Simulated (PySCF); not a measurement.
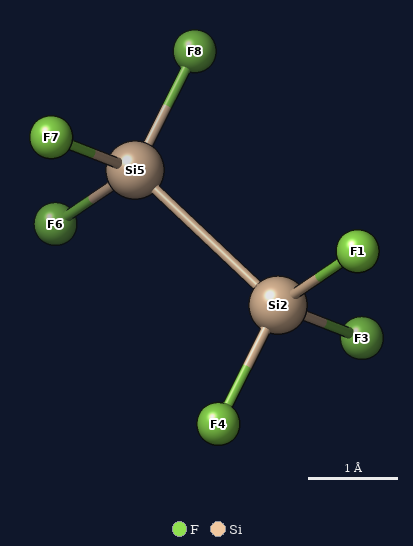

Figure 1. The structure as given in the input (ball-and-stick view, seen at an oblique angle; atoms are numbered from 1 in the order of the input).

# Frequency calculation of Si2F6

Si2F6, computed with PBE0/pcSseg-1 displacements along normal modes, gas phase (PySCF 2.14.0).

The input sets isotopic masses.

### Input
```
{"job": {"xc": "PBE0", "basis": "pcSseg-1", "grid": 2, "temperatures": [250, 350], "kind": "vib", "mass_numbers": [19, 28, 19, 19, 28, 19, 19, 19]}, "charge": 0, "multiplicity": 1}
F      1.808740    -0.560176    -1.274515
Si     1.159208    -0.010941     0.073795
F      1.617193    -0.951348     1.276706
F      1.725787     1.455023     0.341248
Si    -1.150148     0.020382    -0.098374
F     -1.799664     0.569305     1.250074
F     -1.608291     0.960981    -1.301074
F     -1.716596    -1.445577    -0.366120
```

The first line tells a small driver script what to run in PySCF; the rest is the geometry in Å.

Hardware: 1 CPU thread, shared host.

Launched with:
```bash
OMP_NUM_THREADS=1 python <driver script> task.json out
```

### What the program printed
```
mode    cm-1    km/mol   phi_rrr   E(+)/cm-1  E(-)/cm-1
  1     30.87     0.03       0.1       6.53       6.58
  2     95.80     5.16      -0.0      17.51      17.51
  3    106.39     4.10       0.0      19.23      19.15
  4    188.71     0.00       2.2      34.25      33.72
  5    190.88     0.00       3.2      34.41      34.34
  6    213.99     0.00     -10.0      38.17      38.88
  7    291.43    30.96      -0.0      52.54      52.47
  8    294.81    30.99      -0.0      53.06      53.09
  9    321.48     0.00       6.9      58.43      57.38
 10    326.22     0.00       5.9      59.02      58.40
 11    388.12   220.85      -0.0      69.88      69.89
 12    538.40     0.00     -31.1      95.81      98.05
 13    798.94   260.34       0.0     143.85     143.85
 14    899.67     0.00      36.5     163.28     160.62
 15    963.74     0.00      28.5     174.80     172.37
 16    965.01     0.00     -94.5     170.37     177.25
 17    974.21   344.45      -0.1     175.46     175.49
 18    975.48   345.29      -0.0     175.70     175.71
```

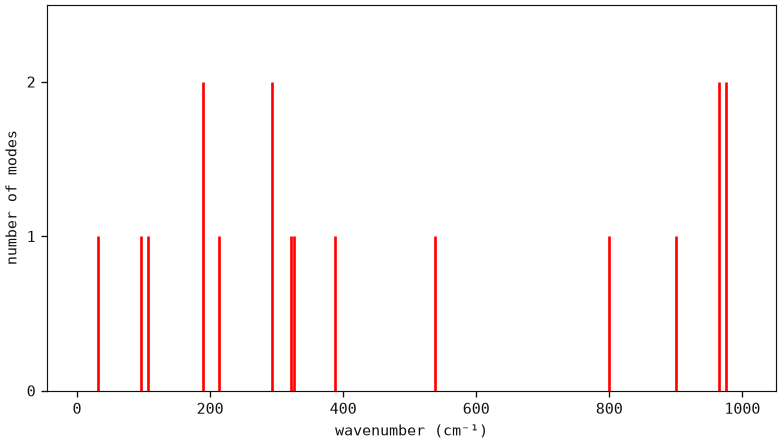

Figure 2. Harmonic vibrational wavenumbers from the force constants; neighbouring modes closer than 4 cm⁻¹ are counted in one stick. 18 modes from 31 to 975 cm⁻¹, none imaginary.

### Summary

| quantity | value |
| --- | --- |
| outcome | converged |
| wavenumbers, lowest and highest | 31 and 975 cm⁻¹ |
| wall time | 6.2 min |
| peak memory | 0.77 GiB |

Hardware used: one thread of AMD EPYC 9R45. The machine was shared with other jobs.
